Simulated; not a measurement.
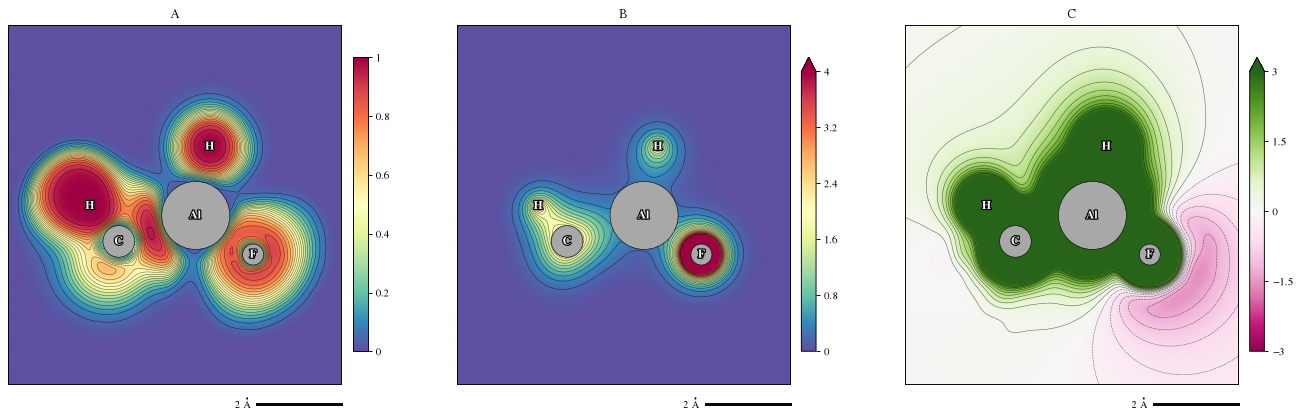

CH₈AlFSi: 3 fields on the plane of atoms C3, Al1 and F4, with unlabelled colour scales. Grey discs cover the atomic cores.

A transition-state structure; geometry: PBE0-D4/def2-TZVP.

Theory: RKS PBE0-D4/def2-TZVPP.

> Match the panels to the quantities (electron density, electron localisation function and electrostatic potential).

Panel A: electron localisation function. Panel B: electron density. Panel C: electrostatic potential (strongly positive close to the atoms, with negative regions outside electron-rich atoms). From the grid: Al–F (1.65 Å): the density is about 0.9 e/Å³ at the midpoint; the ELF peaks at about 0.85 in the valence shell of F, 0.6 Å from its nucleus, and is about 0.35 at the midpoint. C–Al (1.94 Å): ρ at the midpoint is about 0.73 e/Å³; the ELF peaks at about 0.95 between the atoms; a shared but strongly polarised pair.

Timing: the PBE0-D4/def2-TZVPP run behind this (12 atoms in its input) took 2.8 s of wall time on 4 threads of Arm Neoverse V1. Launch command: `dft run in.yaml --threads 4 --pin off --events-out ev --progress --plain --max-ram 9574MiB`. The host was shared with other jobs. The program was a development build.
